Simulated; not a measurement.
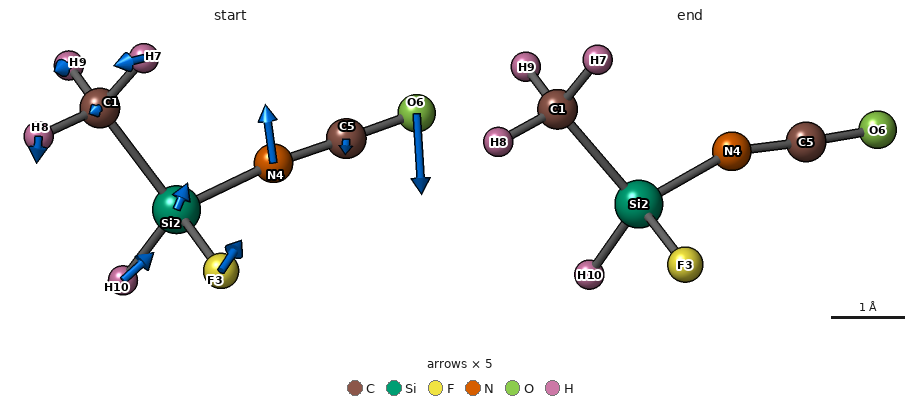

The structure of C₂H₄FNOSi before (left) and after (right) a relaxation, at one scale. The blue arrows give the displacements, 5 times their true length.

The picture is a ball-and-stick view, seen at a tilt.

The start comes from PBE-D4/def2-SVP.

Method: RKS PBE0-D4/def2-TZVP.

Input file:
```yaml
crystal:
  periodic: [false, false, false]
  atoms:
    - {symbol: C, position_ang: [-1.304335, -0.692322, 0.575479]}
    - {symbol: Si, position_ang: [0.258873, -0.619472, -0.431331]}
    - {symbol: F, position_ang: [1.348418, -1.677003, 0.182171]}
    - {symbol: N, position_ang: [0.946494, 0.959998, -0.324938]}
    - {symbol: C, position_ang: [1.545912, 2.009689, -0.269631]}
    - {symbol: O, position_ang: [2.113137, 3.043918, -0.212963]}
    - {symbol: H, position_ang: [-1.097096, -0.423719, 1.630671]}
    - {symbol: H, position_ang: [-1.740554, -1.711361, 0.552176]}
    - {symbol: H, position_ang: [-2.057441, 0.017526, 0.177612]}
    - {symbol: H, position_ang: [0.069793, -0.958354, -1.876146]}
basis:
  gaussian: {orbitals: def2-TZVP}
hamiltonian: {xc: pbe0, dispersion: d4}
relax: {f_tol: 0.005, max_steps: 150}
```

### Describe what moved and what it gained.

The largest move after the best rigid fit is that of O6, 0.23 Å. Largest moves by element: O 0.23 Å, N 0.17 Å, F 0.13 Å, H 0.12 Å, Si 0.08 Å, C 0.05 Å. Some distances before and after: Si2–F3 1.638 → 1.595 Å, Si2–N4 1.726 → 1.704 Å, C1–Si2 1.861 → 1.842 Å, C5–O6 1.181 → 1.163 Å. Among the angles between lasting bonds that change: Si2–N4–C5 173.7° → 160.7°. After 17 accepted moves (20 points after the start) the energy has fallen by 9.15 kJ/mol. Largest force component: 1.5 eV/Å at the start, 0.0036 eV/Å at the end. The line search rejected the trial steps at points 8, 10, 12 of the run, counted from 0. The run took roughly 5 core-minutes on a shared host.
